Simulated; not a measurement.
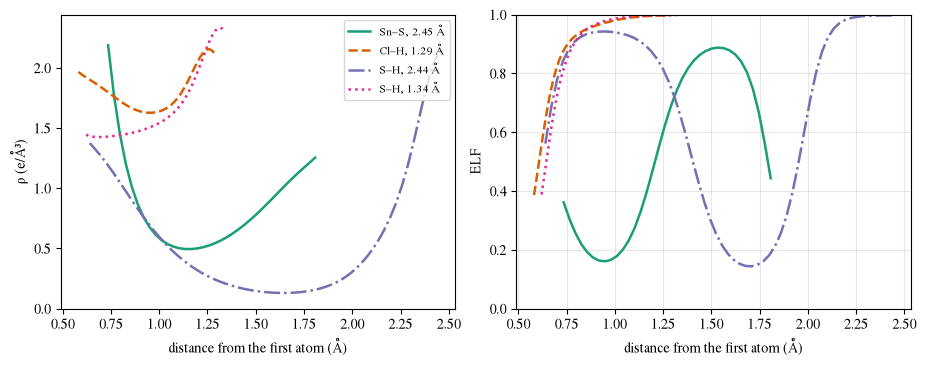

Figure 1: H₄SSn···HCl. Electron density and ELF along straight lines between neighbouring atoms. The curves leave out the atomic cores.

Core potentials replace the inner electrons of Sn.

These are results of RKS BHLYP/def2-SVP, not measurements.

```yaml
atoms:
  - { symbol: Sn, position_ang: [-0.5333, -0.1245, -0.6275] }
  - { symbol: Cl, position_ang: [-0.1462, 0.7241, 3.3093] }
  - { symbol: H, position_ang: [0.6157, -1.0960, 0.1614] }
  - { symbol: H, position_ang: [-0.0834, 1.5097, -0.6988] }
  - { symbol: H, position_ang: [-0.9033, -0.7450, -2.1703] }
  - { symbol: S, position_ang: [-2.5939, -0.1196, 0.6999] }
  - { symbol: H, position_ang: [-2.6500, -1.4528, 0.8449] }
  - { symbol: H, position_ang: [-1.2054, 0.4314, 2.6288] }
```

Question: Compare the contacts.

Answer: Sn–S (2.45 Å): ρ is about 0.51 e/Å³ halfway; the ELF peaks at about 0.90 in the valence shell of S, 0.9 Å from its nucleus, and drops to about 0.15 between the two atoms.
Cl–H (1.29 Å): ρ is about 1.9 e/Å³ halfway; the ELF climbs to about 1 towards the hydrogen, as it does in any bond to H.
S6···H8 (2.44 Å): the density falls to about 0.13 e/Å³ on the way; the ELF dips to about 0.15 between them.
S–H (1.34 Å): ρ is about 1.4 e/Å³ halfway; the ELF climbs to about 1 towards the hydrogen.

The BHLYP/def2-SVP relaxation behind this (8 atoms in its input) took 22 s (wall time) on 2 threads of Arm Neoverse V1, with a peak memory of 0.19 GiB. Launch command: `dft run input.yaml --threads 2 --pin off --max-ram 3072MiB --backend cpu --events-out ev --progress --plain --runs-dir out`. The host was shared with other jobs. The program was a development build.
